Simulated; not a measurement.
# Hg2SO: how the settings move a single-point run

Aim: see which settings change the result for Hg2SO, by how much, and at what cost. The cell is built on a prototype (ordering on zincblende) and needn't be the phase found in nature.

Program: an electronic-structure code. Level of theory: reference: DFT, PBE, plane waves, PAW. These are calculated values, not measurements.

4 further runs of the same task are left out: 2 for a known fault of the program, 2 that didn't finish.

### 1 Starting point

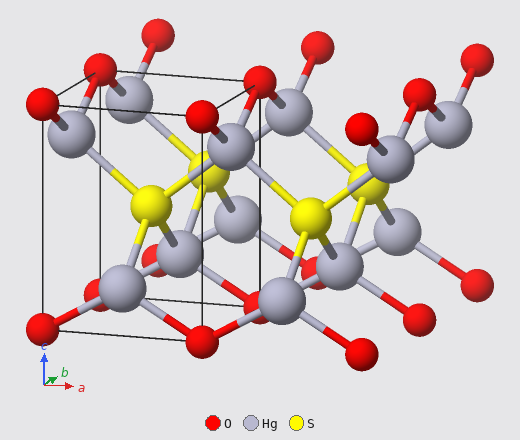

The starting structure, seen slightly off an axis (oxygen red, mercury light grey, sulfur yellow). 2×2×1 cells are drawn. Atoms on the faces are drawn again on the opposite ones.

Coordinates:

```
CELL_PARAMETERS angstrom
3.98265 0.00000 0.00000
0.00000 3.98265 0.00000
0.00000 0.00000 5.41479
ATOMIC_POSITIONS crystal
O 0.00000 0.00000 0.00000
Hg 0.00000 0.50000 0.79003
S 0.50000 0.50000 0.50000
Hg 0.50000 0.00000 0.20997
```

### 2 Baseline

input.yaml

```yaml
crystal:
  lattice:
    - [3.9826510783, 0.0, 0.0]
    - [0.0, 3.9826510783, 0.0]
    - [0.0, 0.0, 5.4147933259]
  atoms:
    - { symbol: O, position: [0.0, 0.0, 0.0] }
    - { symbol: Hg, position: [0.0, 0.5, 0.7900315664] }
    - { symbol: S, position: [0.5, 0.5, 0.5] }
    - { symbol: Hg, position: [0.5, 0.0, 0.2099684336] }
kpoints:
  mp_grid: { grid: [4, 4, 4] }
hamiltonian:
  xc: pbe
scf:
  occupations: { method: fermi_dirac, width: 0.02 }
  n_extra_bands: 5
output:
  forces: true
  stress: true
  eigenvalues: true
```

Command:

```bash
$ dft run input.yaml --threads 4 --pin off --max-ram 3686MiB --backend cpu --events-out ev --progress --plain --runs-dir out
```

From the output:

```text
[...]
Basis set: ecut = 420 eV, 1651 PW (Γ), exchange–correlation on 54×54×80 points (8 copies of the dense FFT grid, shifted against one another)
[...]
k-points: 18 of 64 (time reversal used)
[...]
SCF iter   1: F=—  HF=-29094.379960 eV  |F-HF|=—  |Δ(HF+E_count)|=         —  Δρ=2.05e-3  dr2=3.79e-3  ethr=1.77e-3  ⟨swp⟩=6.3  Hψ=2268  notcnv=0
preconditioner: auto → LDOS  [insulator: Δε(μ)=0.669 eV  Ē_g=10.562 eV  σ=0.020 eV  W_gap=0.62  n_scr=20 (ndim 8)  ℏωp=24.0 eV  f_vac=0.111  D(μ)=1.02/eV (n_scr^D=2)  ε∞_Penn≈6.2  β→1.0]
SCF iter   2: F=—  HF=-29094.382313 eV  |F-HF|=—  |Δ(HF+E_count)|=   2.35e-3  Δρ=1.52e-3  dr2=2.12e-3  ethr=7.28e-6  ⟨swp⟩=2.0  Hψ=1099  notcnv=0  defer=17
[...]
SCF iter   5: F=—  HF=-29094.381656 eV  |F-HF|=—  |Δ(HF+E_count)|=   2.34e-5  Δρ=1.06e-5  dr2=1.09e-7  ethr=6.55e-9  ⟨swp⟩=2.1  Hψ=831  notcnv=0  defer=17
SCF iter   6: F=-29094.381656 eV  HF=-29094.381656 eV  |F-HF|=2.18e-9  |Δ(HF+E_count)|=   2.83e-8  Δρ=2.56e-6  dr2=5.98e-9  ethr=1.92e-10  ⟨swp⟩=7.5  Hψ=2234  notcnv=0
[...]
SCF converged after 6 iterations
Free energy (F): -29094.381656 eV
[...]
E sigma→0 (E₀):  -29094.381059 eV
[...]
Fermi energy:    8.693680 eV
[...]
  P = ⅓ Tr σ = 2.6929 GPa (26.929 kbar)
[...]
```

Wall time 0.98 s (4 threads of an Arm CPU, shared host); peak memory 0.34 GiB.

### 3 Changed: preconditioner none

Edit input.yaml of step 2 so:

```diff
@@ -17,2 +17,3 @@
   n_extra_bands: 5
+  mixing: { preconditioner: none }
 output:
```

Command:

```bash
$ dft run input.yaml --threads 4 --pin off --max-ram 3686MiB --backend cpu --events-out ev --progress --plain --runs-dir out
```

Output (excerpt; [...] marks lines left out):

```text
Warning: RAYON_NUM_THREADS=4 ignored (pool sized by the plan → 4); use --threads N
scf.n_extra_bands = 5 over 26 filled bands (N_el = 52.0): the run solves 31 bands
[...]
Pseudopotentials: kind: paw
Pseudopotential: O, paw, valence charge 6, recommended cutoff 420 eV (normal), O.paw
Pseudopotential: Hg, paw, valence charge 20, recommended cutoff 420 eV (normal), Hg.paw
Pseudopotential: S, paw, valence charge 6, recommended cutoff 420 eV (normal), S.paw
Functional definition: PBE
[...]
Crystal: 4 atoms, lattice volume = 85.887 Å³
Basis set: ecut = 420 eV, 1651 PW (Γ), exchange–correlation on 54×54×80 points (8 copies of the dense FFT grid, shifted against one another)
Bands: 31, of which v1, the nominal top of the filled ones, is band 26 counted from 1 (25 counted from 0)
Symmetry: 8 space group operations
Space group: P-4m2 (ITA 115), of the structure as read, at distance tolerance 4.4e-5 Å
k-points: 18 of 64 (time reversal used)
[...]
SCF iter   1: F=—  HF=-29094.379960 eV  |F-HF|=—  |Δ(HF+E_count)|=         —  Δρ=2.05e-3  dr2=3.79e-3  ethr=1.77e-3  ⟨swp⟩=6.3  Hψ=2268  notcnv=0
[...]
SCF iter   7: F=-29094.381656 eV  HF=-29094.381656 eV  |F-HF|=8.92e-8  |Δ(HF+E_count)|=   9.69e-7  Δρ=7.06e-6  dr2=2.67e-8  ethr=1.92e-10  ⟨swp⟩=8.1  Hψ=2392  notcnv=0
[...]
SCF converged after 7 iterations
Free energy (F): -29094.381656 eV
[...]
E sigma→0 (E₀):  -29094.381059 eV
Entropy (-TS):   -0.001195 eV (-0.299 meV/atom)
Fermi energy:    8.693700 eV
[...]
--- Forces (eV/Å), atoms counted from 1 ---
  atom   1  O      0.00000000     0.00000000     0.00000000
  atom   2  Hg     0.00000000     0.00000000    -0.11923197
  atom   3  S      0.00000000     0.00000000     0.00000000
  atom   4  Hg     0.00000000     0.00000000     0.11923197
[...]
--- Stress (GPa, compression-positive) ---
        2.802385       0.000000       0.000000
        0.000000       2.802385       0.000000
        0.000000       0.000000       2.473907
  P = ⅓ Tr σ = 2.6929 GPa (26.929 kbar)
--- Band table (eV; the first three rows and the last of 18) ---
[...]
```

Run time: 1 s. Hardware: 4 threads of an Arm CPU, shared host; peak memory 0.34 GiB.

Same state: the changed mixing leaves the energy within 0.5 meV/atom. Cost: 7 SCF cycles against 6.

### 4 Changing settings: ecutwfc 750

Edit input.yaml of step 2 so:

```diff
@@ -21 +21,3 @@
   eigenvalues: true
+basis:
+  ecutwfc: 750
```

Command:

```bash
$ dft run input.yaml --threads 4 --pin off --max-ram 3686MiB --backend cpu --events-out ev --progress --plain --runs-dir out
```

Output (excerpt; [...] marks lines left out):

```text
Warning: RAYON_NUM_THREADS=4 ignored (pool sized by the plan → 4); use --threads N
scf.n_extra_bands = 5 over 26 filled bands (N_el = 52.0): the run solves 31 bands
[...]
Pseudopotentials: kind: paw
Pseudopotential: O, paw, valence charge 6, recommended cutoff 420 eV (normal), O.paw
Pseudopotential: Hg, paw, valence charge 20, recommended cutoff 420 eV (normal), Hg.paw
Pseudopotential: S, paw, valence charge 6, recommended cutoff 420 eV (normal), S.paw
Functional definition: PBE
[...]
Crystal: 4 atoms, lattice volume = 85.887 Å³
Basis set: ecut = 750 eV, 3993 PW (Γ), exchange–correlation on 72×72×100 points (8 copies of the dense FFT grid, shifted against one another)
Bands: 31, of which v1, the nominal top of the filled ones, is band 26 counted from 1 (25 counted from 0)
Symmetry: 8 space group operations
Space group: P-4m2 (ITA 115), of the structure as read, at distance tolerance 4.4e-5 Å
k-points: 18 of 64 (time reversal used)
[...]
SCF iter   1: F=—  HF=-29094.391397 eV  |F-HF|=—  |Δ(HF+E_count)|=         —  Δρ=2.21e-3  dr2=3.97e-3  ethr=1.77e-3  ⟨swp⟩=6.3  Hψ=2288  notcnv=0
[...]
SCF iter   6: F=-29094.393094 eV  HF=-29094.393094 eV  |F-HF|=9.79e-10  |Δ(HF+E_count)|=   3.99e-8  Δρ=2.18e-6  dr2=4.44e-9  ethr=1.85e-10  ⟨swp⟩=6.3  Hψ=2336  notcnv=0
[...]
SCF converged after 6 iterations
Free energy (F): -29094.393094 eV
[...]
E sigma→0 (E₀):  -29094.392497 eV
Entropy (-TS):   -0.001194 eV (-0.299 meV/atom)
Fermi energy:    8.693163 eV
[...]
--- Forces (eV/Å), atoms counted from 1 ---
  atom   1  O      0.00000000     0.00000000     0.00000000
  atom   2  Hg     0.00000000     0.00000000    -0.11862362
  atom   3  S      0.00000000     0.00000000     0.00000000
  atom   4  Hg     0.00000000     0.00000000     0.11862362
[...]
--- Stress (GPa, compression-positive) ---
        2.791674       0.000000      -0.000000
        0.000000       2.791674       0.000000
       -0.000000       0.000000       2.464616
  P = ⅓ Tr σ = 2.6827 GPa (26.827 kbar)
--- Band table (eV; the first three rows and the last of 18) ---
[...]
```

Wall time 1.9 s (4 threads of an Arm CPU, shared host); peak memory 0.47 GiB.

Changing the cutoff moves the energy by -2.9 meV/atom. More plane waves (750 against 420 eV) lower the energy, so the reference carries about that much basis error.

### 5 All runs together

```tsv
run	ending	energy change	pressure (GPa)	gap (eV)	force (eV/Å)	cycles	time
reference	converged	0	2.7	0.00	0.12	6	0.98 s
1: preconditioner none	converged	0.0 meV/atom	2.7	0.00	0.12	7	1 s
2: ecutwfc 750	converged	-2.9 meV/atom	2.7	0.00	0.12	6	1.9 s
```

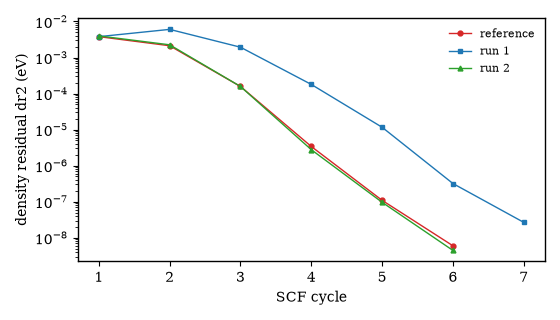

Residual by cycle in the longest SCF loop of each run; runs are numbered as in the table.

Of the converged runs whose energies compare with the reference's, «ecutwfc 750» moves the energy most (-2.9 meV/atom) and «preconditioner none» least (0.0 meV/atom). Semilocal functionals close small gaps, so the missing gap need not be the real solid's.
